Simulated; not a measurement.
**PdPtS3: from a guess to a relaxed structure**

Aim: relax a trial structure of PdPtS3 and see where it ends.

Computed with an electronic-structure code (DFT PBE, scalar-relativistic, plane waves, PAW, unless a step's input says otherwise).

**1. The structure to begin with**

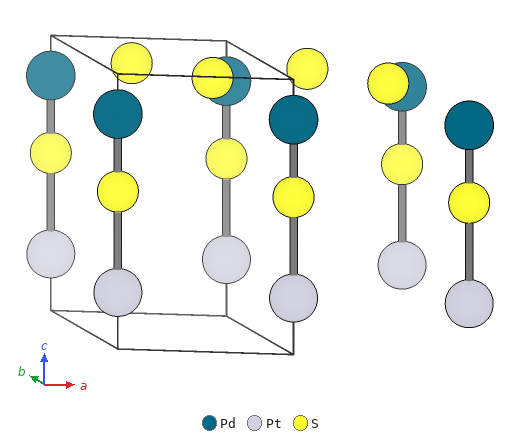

The starting structure, seen slightly off an axis (palladium blue, platinum light grey, sulfur yellow). 2×1×1 cells are drawn. Atoms on the faces are drawn again on the opposite ones.

Structure file:

```
Pd Pt S
1.0
     4.15474    0.00000    0.00000
    -2.07737    3.59811    0.00000
     0.00000    0.00000    6.63293
Pd Pt S
1 1 3
Direct
  0.00000 0.00000 0.85400
  0.00000 0.00000 0.20563
  0.33333 0.66667 0.95229
  0.66667 0.33333 0.95229
  0.00000 0.00000 0.57255
```

A structure generator made this guess: random cell by space group and Wyckoff sites (P6mm, No. 183). Its size is a rough estimate.

**2. A first look at the guess**

input.yaml reads:

```yaml
crystal:
  lattice:
    - [4.1547354, 0.0, 0.0]
    - [-2.0773677, 3.5981064, 0.0]
    - [0.0, 0.0, 6.63293378]
  atoms:
    - { symbol: Pd, position: [0.0, 0.0, 0.85400084] }
    - { symbol: Pt, position: [0.0, 0.0, 0.20562901] }
    - { symbol: S, position: [0.33333333, 0.66666667, 0.9522886] }
    - { symbol: S, position: [0.66666667, 0.33333333, 0.9522886] }
    - { symbol: S, position: [0.0, 0.0, 0.57254675] }
basis:
  ecutwfc: 420
kpoints:
  mp_grid: { grid: [6, 6, 4] }
hamiltonian:
  xc: pbe
scf:
  occupations: { method: gaussian, width: 0.1 }
  lower_state_search: "off"
output:
  forces: true
  stress: true
  eigenvalues: true
```

Run with:

```console
$ dft run input.yaml --threads 1 --pin off --max-ram 2560MiB --backend cpu --events-out ev --progress --plain --runs-dir out
```

Output (excerpt; [...] marks lines left out):

```text
[...]
SCF converged after 9 iterations
Free energy (F): -22194.941539 eV
[...]
E sigma→0 (E₀):  -22194.926338 eV
Entropy (-TS):   -0.030401 eV (-6.080 meV/atom)
Fermi energy:    9.801261 eV
[...]
--- Forces (eV/Å), atoms counted from 1 ---
  atom   1  Pd    -0.00000000     0.00000000     4.83620602
  atom   2  Pt    -0.00000000    -0.00000000     5.40489174
  atom   3  S     -0.00000000    -0.00000000     1.49541455
  atom   4  S      0.00000000     0.00000000     1.49541455
  atom   5  S      0.00000000     0.00000000   -13.23181266
[...]
--- Stress (GPa, compression-positive) ---
       17.315959      -0.000000      -0.000000
       -0.000000      17.315959      -0.000000
       -0.000000      -0.000000      41.875678
  P = ⅓ Tr σ = 25.5025 GPa (255.025 kbar)
--- Band table (eV; the first three rows and the last of 21) ---
[...]
```

Run time: 5.7 s. Hardware: 1 thread of Arm Neoverse V2, shared host; peak memory 0.34 GiB.

From the probe: pressure 25.5 GPa, largest force 13.23 eV/Å, gap on this mesh none (metal). A guess like this is first relaxed loosely on the coarse mesh.

**3. Spin check on a coarse mesh**

Edit input.yaml of step 2 so:

```diff
@@ -6,4 +6,4 @@
   atoms:
-    - { symbol: Pd, position: [0.0, 0.0, 0.85400084] }
-    - { symbol: Pt, position: [0.0, 0.0, 0.20562901] }
+    - { symbol: Pd, position: [0.0, 0.0, 0.85400084], spin: 1.0 }
+    - { symbol: Pt, position: [0.0, 0.0, 0.20562901], spin: 1.0 }
     - { symbol: S, position: [0.33333333, 0.66666667, 0.9522886] }
@@ -24 +24,4 @@
   eigenvalues: true
+  populations: true
+magnetization:
+  spin_polarized: true
```

Run with:

```console
$ dft run input.yaml --threads 1 --pin off --max-ram 2560MiB --backend cpu --events-out ev --progress --plain --runs-dir out
```

Output (excerpt; [...] marks lines left out):

```text
[...]
SCF converged after 20 iterations
Magnetization: 0.0000 μB (27.0000 up, 27.0000 down)
Absolute magnetization: 0.0000 μB (∫|ρ↑−ρ↓|, with the PAW one-centre terms)
Spin contamination: 0.0000 ħ² per cell (⟨S²⟩ above its minimum at these occupations)
[...]
       -0.000000      17.316211      -0.000000
       -0.000000      -0.000000      41.875789
  P = ⅓ Tr σ = 25.5027 GPa (255.027 kbar)
--- Band table (eV; the first three rows and the last of 42) ---
[...]
--- Löwdin populations: 5 sites ---
  site symbol       q [e]    m [muB]
     0     Pd     16.9469     0.0000
     1     Pt     17.7908    -0.0000
     2      S      6.1570     0.0000
     3      S      6.1570     0.0000
     4      S      6.3493     0.0000
  spilling = 0.011095 (of n_electrons = 54.000000)
```

It took 23 s on 1 thread of Arm Neoverse V2, shared host; peak memory 0.39 GiB.

By site:

| atom | Löwdin electrons |
| --- | --- |
| Pd1 | 16.95 |
| Pt2 | 17.79 |
| S3 | 6.16 |
| S4 | 6.16 |
| S5 | 6.35 |

The Löwdin counts miss 0.60 of the 54 electrons, which the atomic orbitals do not span, so they are no charges.

The same cell is solved with trial moments on Pd and Pt. The largest site moment that stays is 0.00 μB and the cell's total 0.00 μB. The workflow keeps spin only above 0.25 μB on a site, so the next run goes without spin.

(Part 1 of 3 ends here.)
